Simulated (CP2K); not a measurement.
# Cyclopentane: bond lengths and angles

Cyclopentane (C₅H₁₀), its geometry optimised with PBE in CP2K. Hydrogen atoms carry no label.

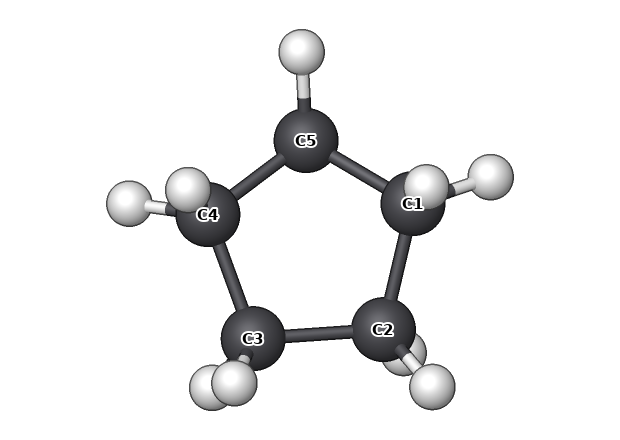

The atoms other than hydrogen don't lie in one plane.

| bond | length (Å) |
| --- | --- |
| C1–C2 | 1.540 |
| C1–C5 | 1.536 |
| C2–C3 | 1.555 |
| C3–C4 | 1.555 |
| C4–C5 | 1.540 |

| angle | degrees |
| --- | --- |
| C2–C1–C5 | 103.5 |
| C1–C2–C3 | 105.3 |
| C2–C3–C4 | 106.1 |
| C3–C4–C5 | 105.3 |
| C1–C5–C4 | 103.6 |

Cost of the run (CP2K, relaxation, PBE, C5H10, 15 atoms, basis TZV2P-MOLOPT): 58 s of wall time on 2 threads of Arm Neoverse V1, shared host.
